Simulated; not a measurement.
# Simulated STM of Nb(110)-(rectangular two-atom cell)-N, shortbridge site, part 3 of 3

Aim: Tersoff-Hamann images and vacuum spectra of Nb(110)-(rectangular two-atom cell)-N, shortbridge site.

Plane-wave DFT, LDA, built-in PAW (the session's first sound run).

So far, work function, upper face (eV): step 2 (relaxing the slab, LDA) 5.82; step 3 (images and spectra, LDA) 5.82; step 4 (another functional: hamiltonian.xc = "r2scan") 5.57.

## Step 5: Another functional: hamiltonian.xc = "rpbe"

This step: plane-wave DFT, RPBE, built-in PAW; Tersoff-Hamann images, but for the change named below.

The geometry is kept and the functional is RPBE; other changes against the main runs: but for the change named below files.

Input file input.yaml:

```yaml
crystal:
  lattice:
    - [4.6669047558, 0.0, 0.0]
    - [0.0, 3.3, 0.0]
    - [0.0, 0.0, 25.924291904]
  atoms:
    - { symbol: Nb, position: [0.0, 0.0, 0.3278778079] }
    - { symbol: Nb, position: [0.5, 0.5, 0.3278778079] }
    - { symbol: Nb, position: [0.0, 0.5, 0.4178880726] }
    - { symbol: Nb, position: [0.5, 0.0, 0.4178880726] }
    - { symbol: Nb, position: [-0.000609883, 0.0071439023, 0.5044178678] }
    - { symbol: Nb, position: [0.500609883, 0.4928560977, 0.5044178678] }
    - { symbol: Nb, position: [-0.0023375955, 0.5044151635, 0.5920759313] }
    - { symbol: Nb, position: [0.5023375955, -0.0044151635, 0.5920759313] }
    - { symbol: "N", position: [0.25, 0.25, 0.6387067011] }
kpoints:
  mp_grid: { grid: [14, 18, 1] }
hamiltonian:
  xc: rpbe
scf:
  occupations: { method: fermi_dirac, width: 0.05 }
  convergence: { dr2_threshold: 1.0e-09 }
  n_extra_bands: 20
efield:
  axis: 3
  dipole_correction: true
  ramp_position: 0.97
  ramp_width: 0.06
output:
  band_densities: [{ e_range: [-1.0, 0] }, { e_range: [0, 1.0] }]
  write_potential: true
  write_density: true
  volumetric_format: npy
```

Started as:

```sh
> dft run input.yaml --threads 4 --pin off --max-ram 6144MiB --backend cpu --events-out ev --progress --plain --runs-dir out
```

Numbers of over 12 decimals in the logs are rounded to 6 here.

Log:

```text
[...]
Crystal: 9 atoms, lattice volume = 399.254 Å³
Basis set: ecut = 420 eV, 7859 PW (Γ)
Bands: 75, of which v1, the nominal top of the filled ones, is band 55 counted from 1 (54 counted from 0)
Symmetry: 2 space group operations
[...]
k-points: 128 of 252
[...]
SCF iter   1: F=—  HF=-36856.154406 eV  |F-HF|=—  |Δ(HF+E_count)|=         —  Δρ=1.01e-2  dr2=6.01e0  ethr=1.77e-3  p=-0.088 e·Å  D=-4.00e-2 V/Å  ΔV_dip=1.04 eV  dr2_dipole=3.45e-2  V_vac-E_F(+/−)=5.86/4.82 eV  ⟨swp⟩=7.9  Hψ=44250  notcnv=0  defer=540
[...]
SCF iter  11: F=-36855.955366 eV  HF=-36855.955366 eV  |F-HF|=5.53e-10  |Δ(HF+E_count)|=   5.46e-9  Δρ=1.96e-7  dr2=3.68e-10  ethr=1.00e-12  p=-0.076 e·Å  D=-3.42e-2 V/Å  ΔV_dip=0.89 eV  dr2_dipole=1.34e-11  V_vac-E_F(+/−)=5.33/4.44 eV  ⟨swp⟩=13.1  Hψ=35095  notcnv=0
SCF 1 converged in 11 iterations: F = -36855.955366 eV  dr2 = 3.68e-10
[...]
SCF converged after 11 iterations
Free energy (F): -36855.955366 eV
[...]
Internal energy: -36855.872927 eV  (E = F + TS)
E sigma→0 (E₀):  -36855.914147 eV
Entropy (-TS):   -0.082439 eV (-9.160 meV/atom)
Fermi energy:    3.669418 eV
Dipole field:    D = -0.034240 V/Å  (p = -0.075547 e·Å, saw-weighted, corrected)
Work function:   Φ+ = 5.3313 eV   Φ− = 4.4436 eV
[...]
--- Band table (eV; the first three rows and the last of 128) ---
  k-point 0: bands = [... 51 lower, 3.5595, 3.6898, 3.8836, 3.9673, 4.2354, 4.6274, 5.0975, 5.4332, ... 16 higher]
  k-point 1: bands = [... 51 lower, 3.5667, 3.7153, 3.7990, 3.9618, 4.3387, 4.5598, 5.0057, 5.2040, ... 16 higher]
  k-point 2: bands = [... 51 lower, 3.5062, 3.5681, 3.6564, 3.9965, 4.3636, 4.4463, 4.8653, 5.0106, ... 16 higher]
  k-point 127: bands = [... 51 lower, 3.5494, 4.0214, 4.0749, 4.3529, 4.8025, 5.4327, 5.4679, 6.2386, ... 16 higher]
--- Band densities, each state counted as filled ---
  window                                       electrons  max residual (eV)  cut levels
  e_range: [-1, 0]                             11.817460             6.3e-6           0
  e_range: [0, 1]                               7.357143             4.7e-4           0
```

It took 1.9 min on 4 threads of Arm Neoverse V2, shared host; peak memory 3.7 GiB; 7.4 min of CPU time.

Numbers from this step:

* energy at zero smearing: -36855.9141 eV
* work function, upper face: 5.331 eV
* work function, lower face: 4.444 eV
* dipole along the normal: -0.07555 e·Å
* decay constant at -1 V: 1.364 Å⁻¹
* decay constant at +1 V: 1.182 Å⁻¹
* step between the vacuum levels: 0.8876 eV

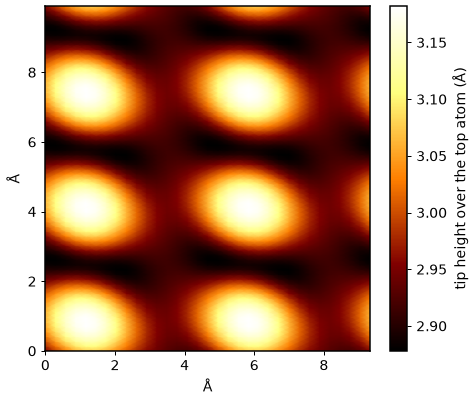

Tip height over the top atom over a1 and a2. Constant current at the density 1.490e-05 e/Å^3, sample bias -1 V. The cell is repeated, with its origin at the lower left corner.

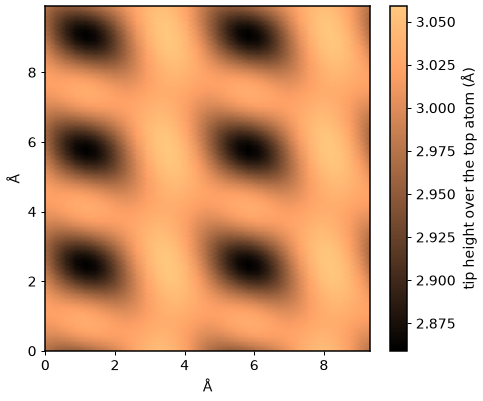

Tip height over the top atom over a1 and a2. Constant current at the density 4.449e-05 e/Å^3, sample bias +1 V. The cell is repeated, with its origin at the lower left corner.

The work function comes to 5.33 eV, -0.49 eV from the first level.

## Step 6: Varying the input

This step: plane-wave DFT, LDA, built-in PAW; Tersoff-Hamann images.

A run with a changed input: it repeats the earlier run that gave the images with kpoints.mp_grid.grid from [14, 18, 1] to [3, 5, 1]; its output block differs too.

Changes to input.yaml since step 5:

```diff
@@ -16,5 +16,5 @@
 kpoints:
-  mp_grid: { grid: [14, 18, 1] }
+  mp_grid: { grid: [3, 5, 1] }
 hamiltonian:
-  xc: rpbe
+  xc: lda
 scf:
```

Log:

```text
[...]
Crystal: 9 atoms, lattice volume = 399.254 Å³
Basis set: ecut = 420 eV, 7859 PW (Γ)
Bands: 75, of which v1, the nominal top of the filled ones, is band 55 counted from 1 (54 counted from 0)
Symmetry: 2 space group operations
[...]
k-points: 8 of 15
[...]
SCF iter   1: F=—  HF=-35910.964695 eV  |F-HF|=—  |Δ(HF+E_count)|=         —  Δρ=1.16e-2  dr2=5.64e0  ethr=1.77e-3  p=-0.088 e·Å  D=-4.00e-2 V/Å  ΔV_dip=1.04 eV  dr2_dipole=6.15e-2  V_vac-E_F(+/−)=6.19/5.15 eV  ⟨swp⟩=8.1  Hψ=2875  notcnv=0  defer=31
[...]
SCF iter  10: F=-35910.756718 eV  HF=-35910.756718 eV  |F-HF|=8.00e-10  |Δ(HF+E_count)|=   8.74e-9  Δρ=2.51e-7  dr2=2.80e-10  ethr=1.00e-12  p=-0.082 e·Å  D=-3.70e-2 V/Å  ΔV_dip=0.96 eV  dr2_dipole=8.24e-13  V_vac-E_F(+/−)=5.79/4.83 eV  ⟨swp⟩=13.5  Hψ=2240  notcnv=0
SCF 1 converged in 10 iterations: F = -35910.756718 eV  dr2 = 2.80e-10
[...]
SCF converged after 10 iterations
Free energy (F): -35910.756718 eV
[...]
Internal energy: -35910.676834 eV  (E = F + TS)
E sigma→0 (E₀):  -35910.716776 eV
Entropy (-TS):   -0.079884 eV (-8.876 meV/atom)
Fermi energy:    3.270197 eV
Dipole field:    D = -0.037008 V/Å  (p = -0.081655 e·Å, saw-weighted, corrected)
Work function:   Φ+ = 5.7919 eV   Φ− = 4.8325 eV
[...]
--- Band table (eV; the first three rows and the last of 8) ---
  k-point 0: bands = [... 51 lower, 3.1428, 3.2552, 3.4474, 3.5424, 3.7978, 4.2051, 4.7014, 4.9865, ... 16 higher]
  k-point 1: bands = [... 51 lower, 2.6724, 2.8963, 3.0837, 3.4148, 3.5933, 3.8145, 4.2086, 4.7415, ... 16 higher]
  k-point 2: bands = [... 51 lower, 2.5604, 2.6173, 2.7213, 2.8945, 3.1181, 3.2854, 3.6472, 3.7399, ... 16 higher]
  k-point 7: bands = [... 51 lower, 2.6295, 2.7837, 2.8711, 2.9466, 3.2291, 3.4332, 3.5977, 4.1866, ... 16 higher]
--- Band densities, each state counted as filled ---
  window                                       electrons  max residual (eV)  cut levels
  e_range: [-1, 0]                             11.333333             6.1e-6           0
  e_range: [0, 1]                               8.533333             1.4e-4           0
```

It took 7 s on 4 threads; peak memory 0.92 GiB.

```tsv
quantity	this run	earlier run	difference
work function, upper face (eV)	5.792	5.819	-0.027
work function, lower face (eV)	4.832	4.819	0.013
dipole along the normal (e·Å)	-0.08166	-0.08510	0.0034
decay constant at -1 V (Å⁻¹)	1.425	1.422	0.0031
corrugation at -1 V, setpoint from 3 Å (Å)	0.3160	0.2968	0.019
decay constant at +1 V (Å⁻¹)	1.242	1.252	-0.0098
corrugation at +1 V, setpoint from 3 Å (Å)	0.2313	0.1955	0.036
```

What moves beyond 0.01 in its unit (for the dipole 0.5 % and 5e-5 e·Å, for corrugations under 0.1 Å a tenth of their size): dipole along the normal (+0.00344 e·Å), corrugation at +1 V, setpoint from 3 Å (+0.0359 Å), work function, upper face (-0.0275 eV), corrugation at -1 V, setpoint from 3 Å (+0.0193 Å) and work function, lower face (+0.013 eV).

The change shows in the results, which are not taken further.

## Step 7: The same run with other settings

Another changed input: it repeats the earlier run that gave the images with efield.amplitude to 0.3 and efield.dipole_correction from true to false; its output block differs too.

Changes to input.yaml since step 6:

```diff
@@ -16,3 +16,3 @@
 kpoints:
-  mp_grid: { grid: [3, 5, 1] }
+  mp_grid: { grid: [14, 18, 1] }
 hamiltonian:
@@ -25,5 +25,6 @@
   axis: 3
-  dipole_correction: true
+  dipole_correction: false
   ramp_position: 0.97
   ramp_width: 0.06
+  amplitude: 0.3
 output:
```

Log:

```text
[...]
Crystal: 9 atoms, lattice volume = 399.254 Å³
Basis set: ecut = 420 eV, 7859 PW (Γ)
Bands: 75, of which v1, the nominal top of the filled ones, is band 55 counted from 1 (54 counted from 0)
Symmetry: 2 space group operations
[...]
k-points: 128 of 252
[...]
SCF iter   1: F=—  HF=-35913.800481 eV  |F-HF|=—  |Δ(HF+E_count)|=         —  Δρ=3.56e-2  dr2=2.01e2  ethr=1.77e-3  p=-0.088 e·Å  V_vac-E_F(+/−)=9.48/2.46 eV  ⟨swp⟩=8.8  Hψ=47766  notcnv=0  defer=702
[...]
SCF iter  11: F=-35910.842519 eV  HF=-35910.842519 eV  |F-HF|=1.30e-9  |Δ(HF+E_count)|=   6.62e-9  Δρ=4.02e-7  dr2=7.26e-10  ethr=1.00e-12  p=0.329 e·Å  V_vac-E_F(+/−)=9.12/2.66 eV  ⟨swp⟩=15.3  Hψ=40376  notcnv=0
SCF 1 converged in 11 iterations: F = -35910.842519 eV  dr2 = 7.26e-10
[...]
SCF converged after 11 iterations
Free energy (F): -35910.842519 eV
[...]
Internal energy: -35910.759828 eV  (E = F + TS)
E sigma→0 (E₀):  -35910.801173 eV
Entropy (-TS):   -0.082691 eV (-9.188 meV/atom)
Fermi energy:    2.933403 eV
Dipole field:    D = 0.149275 V/Å  (p = 0.329364 e·Å, saw-weighted)
Work function:   not extracted (applied field tilts the vacuum); planar V_es + V_field profile in the machine report
[...]
--- Band table (eV; the first three rows and the last of 128) ---
  k-point 0: bands = [... 51 lower, 2.8404, 2.9354, 3.1277, 3.2118, 3.4819, 3.8998, 4.3566, 4.6677, ... 16 higher]
  k-point 1: bands = [... 51 lower, 2.8200, 2.9722, 3.0423, 3.2093, 3.5881, 3.8309, 4.2621, 4.4483, ... 16 higher]
  k-point 2: bands = [... 51 lower, 2.7431, 2.8288, 2.9057, 3.2433, 3.6206, 3.7127, 4.1128, 4.2660, ... 16 higher]
  k-point 127: bands = [... 51 lower, 2.8278, 3.3069, 3.3576, 3.6269, 4.0822, 4.7229, 4.7588, 5.4878, ... 16 higher]
--- Band densities, each state counted as filled ---
  window                                       electrons  max residual (eV)  cut levels
  e_range: [-1, 0]                             11.753968             6.5e-6           0
  e_range: [0, 1]                               7.515873             4.8e-4           0
```

Wall time 1.9 min (4 threads); peak memory 3.7 GiB; 7.6 min of CPU time.

```tsv
quantity	this run	earlier run	difference
dipole along the normal (e·Å)	0.3294	-0.08510	0.41
decay constant at -1 V (Å⁻¹)	1.581	1.422	0.16
corrugation at -1 V, setpoint from 3 Å (Å)	0.3035	0.2968	0.0068
decay constant at +1 V (Å⁻¹)	1.430	1.252	0.18
corrugation at +1 V, setpoint from 3 Å (Å)	0.1786	0.1955	-0.017
```

The applied field differs between the two, so the dipoles differ in any case.

With the dipole correction off, the periodic images add a field of their own to the typed one.

Besides the dipole, what moves beyond 0.01 in its unit (for the dipole 0.5 % and 5e-5 e·Å, for corrugations under 0.1 Å a tenth of their size): decay constant at +1 V (+0.178 Å⁻¹), decay constant at -1 V (+0.16 Å⁻¹) and corrugation at +1 V, setpoint from 3 Å (-0.0168 Å).

These numbers are not those of the isolated slab.

## Step 8: Outcome

* work function: 5.82 eV
* filled states, sample bias -0.3 V, setpoint the mean density at 3 Å: corrugation 0.34 Å, highest over N
* filled states, sample bias -0.3 V, setpoint the mean density at 4.5 Å: corrugation 0.13 Å, highest over N
* filled states, sample bias -1 V, setpoint the mean density at 3 Å: corrugation 0.30 Å, highest over N
* filled states, sample bias -1 V, setpoint the mean density at 4.5 Å: corrugation 0.12 Å, highest over N
* filled states, sample bias -2 V, setpoint the mean density at 3 Å: corrugation 0.29 Å, highest over N
* filled states, sample bias -2 V, setpoint the mean density at 4.5 Å: corrugation 0.12 Å, highest over N
* empty states, sample bias +0.3 V, setpoint the mean density at 3 Å: corrugation 0.30 Å, highest 1.4 Å off the nearest upper atom (Nb)
* empty states, sample bias +0.3 V, setpoint the mean density at 4.5 Å: corrugation 0.20 Å, highest 1.4 Å off the nearest upper atom (Nb)
* empty states, sample bias +1 V, setpoint the mean density at 3 Å: corrugation 0.20 Å, highest 1.4 Å off the nearest upper atom (Nb)
* empty states, sample bias +1 V, setpoint the mean density at 4.5 Å: corrugation 0.10 Å, highest 1.4 Å off the nearest upper atom (Nb)
* empty states, sample bias +2 V, setpoint the mean density at 3 Å: corrugation 0.19 Å, highest 1.4 Å off the nearest upper atom (Nb)
* empty states, sample bias +2 V, setpoint the mean density at 4.5 Å: corrugation 0.12 Å, highest 1.4 Å off the nearest upper atom (Nb)

What this shows: The bright spots lie over N in the filled states and over a site between the upper atoms in the empty states, with corrugations from 0.10 to 0.34 Å. Between 3 and 5 Å the density falls as exp(−2κz) with κ from 1.25 to 1.44 Å⁻¹, so the current drops by a factor of 12 to 18 per ångström. The Tersoff-Hamann model takes an s-wave tip and leaves out forces between tip and sample. The in-plane cell was held at the value typed in, not relaxed. Spin-orbit coupling is left out.

[Logs are printed without paths, hosts, clocks, repeated set-up lines and the standing remarks that a program may print on its own settings, such as how far it seeks lower states.]

[Hosts, paths, dates, database ids (printed as entryN), source tags and the programs' standing remarks are cut or masked in the printed files.]
